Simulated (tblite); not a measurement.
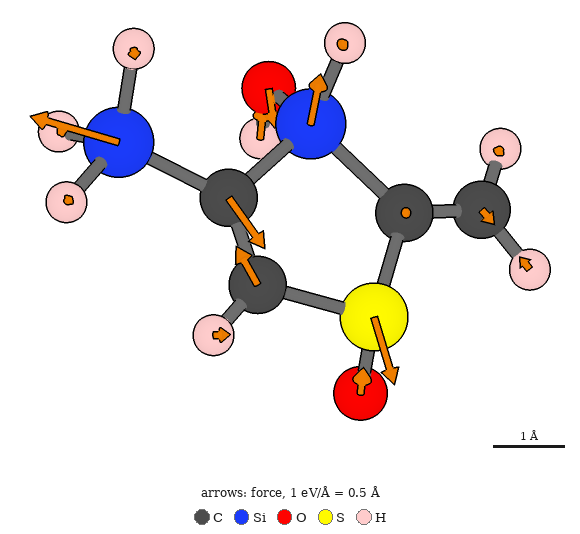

Starting geometry of C4H8O2SSi2 with the computed forces as orange arrows. A ball-and-stick model, seen at a tilt.

These are results of GFN2-xTB geometry optimisation, gas phase in tblite, not measurements. 

Question: Is this structure relaxed? If not, where do the atoms go?

Answer: It isn't relaxed: the largest force vector, on a Si atom, is 2.80 eV/Å. The final displacements have little in common with the starting forces (cosine between the two patterns 0.09). An O atom moves most after the best rigid fit: 0.94 Å. Largest moves by element: O 0.94 Å, H 0.82 Å, C 0.52 Å, S 0.51 Å, Si 0.27 Å. Near-neighbour distances that change, for instance: C–Si 1.801 → 1.888 Å, C–Si 1.838 → 1.890 Å, O–Si 1.660 → 1.623 Å, H–O 0.988 → 0.954 Å. Among the angles between lasting bonds that change: Si–C–Si 114.9° → 124.4°, O–Si–H 110.4° → 102.4°, S–C–H 120.5° → 113.0°. Among other motions, torsion angles change about C–S by about 25°, C–Si by about 25°. Over 109 geometry steps the energy falls by 0.429 eV.

Run time: the GFN2-xTB geometry optimisation behind this (17 atoms in its input) took 1.1 s (wall time) on one thread of Arm Neoverse V1, with a peak memory of 0.18 GiB. The host was shared with other jobs.
